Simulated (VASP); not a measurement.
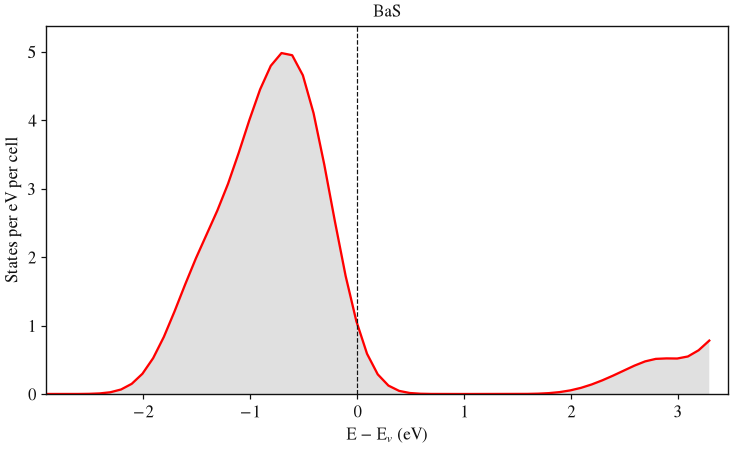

Density of states. Energies are counted from the top of the valence band. The DOS curve is built from the levels of the k mesh with Gaussians 0.55 eV wide, which also blur the band edges; ripples of that width can come from the mesh.

Structure: rocksalt BaS, space group Fm-3m, 2 atoms in the primitive cell; cubic a = 6.389 Å.

Level of theory: PBE with D3(BJ) dispersion, VASP PAW PBE potentials, release 64 (Ba_sv, S), no spin polarisation, no spin-orbit coupling, 8×8×8 k mesh, 520 eV cutoff, Gaussian smearing of 0.02 eV; code VASP.

Question: Metal or insulator, going by the density of states?

Answer: There is a gap; over the k points computed it is 2.11 eV (indirect; the smallest direct gap on the k mesh is 2.25 eV).

Question: Where is the tallest peak of the filled states in the window?

Answer: Within the window shown, the tallest peak of the filled states lies 0.7 eV under the valence-band top, at about 5 states per eV and cell.

Spin-orbit coupling is left out, which matters for Ba. LDA, GGA and most meta-GGA functionals understate gaps. The cell was built from a pattern and not relaxed, so its bond lengths can be off.

Run time: the PBE+D3(BJ) band structure behind this (2 atoms in its input) took 44 s (wall time) on one MPI rank of Intel Xeon Platinum 8488C (Sapphire Rapids). Launch command: `mpirun -np 1 vasp_std > vasp.out`. The host was shared, so the time is rough.
